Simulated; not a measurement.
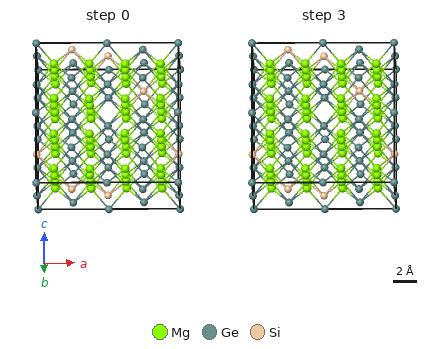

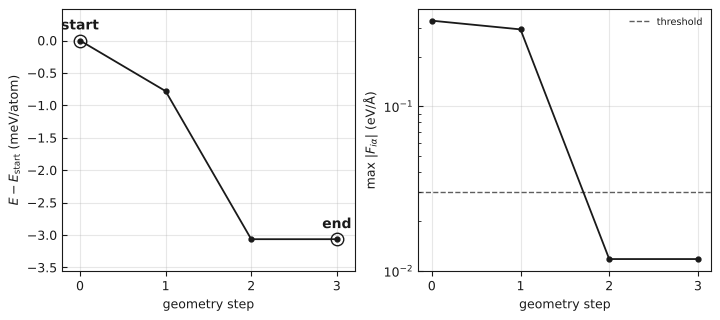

First and last geometry of a relaxation of solid Mg₆₄Ge₂₈Si₄ (a generated structure, set up in P1), with the history of the run. A ball-and-stick model of the cell of the calculation, seen from a free direction.

The calculation used DFT, PBEsol, PAW, plane waves. (plane-wave cutoff 420 eV; k-point mesh 1 × 1 × 1; mesh shifted by (0.25, 0.25, 0.25); no spin polarisation; cell relaxed at fixed shape; force threshold 0.03 eV/Å; at most 80 steps)

Q: Read the history and describe the run.

A: It converged. Over 3 geometry steps the energy falls by 3.1 meV per atom. Largest force component: 0.33 eV/Å at the start, 0.012 eV/Å at the end. Pressure: 0.05 GPa at the start and 0.02 GPa at the end. The largest move is that of a Mg atom, 0.068 Å roughly along [−1 0 −3]. By element the largest moves are Mg 0.068 Å, Ge 0.053 Å, Si 0.038 Å. The cell stays as it was. Near-neighbour distances that change, for instance: Ge–Mg 2.828 → 2.754 Å, Ge–Mg 2.685 → 2.754 Å, Mg–Si 2.794 → 2.745 Å, Ge–Mg 2.712 → 2.756 Å. Bond angles that change, for instance: Ge–Mg–Ge 112.6° → 109.4°, Ge–Mg–Ge 112.2° → 109.5°, Ge–Mg–Si 111.9° → 109.4°. The space group (tolerance 0.01 Å) goes from P1 (No. 1) to P-1 (No. 2). The run took 6.3 s on 1 × NVIDIA GB200 with 8 threads of Arm Neoverse-V2, peak memory 2.2 GiB.

```tsv
step	E − E(0), meV/atom	largest force component, eV/Å	pressure, GPa
0	0.00	0.3312	0.05
1	-0.78	0.2932	0.16
2	-3.06	0.0118	0.02
3	-3.06	0.0118	0.02
```
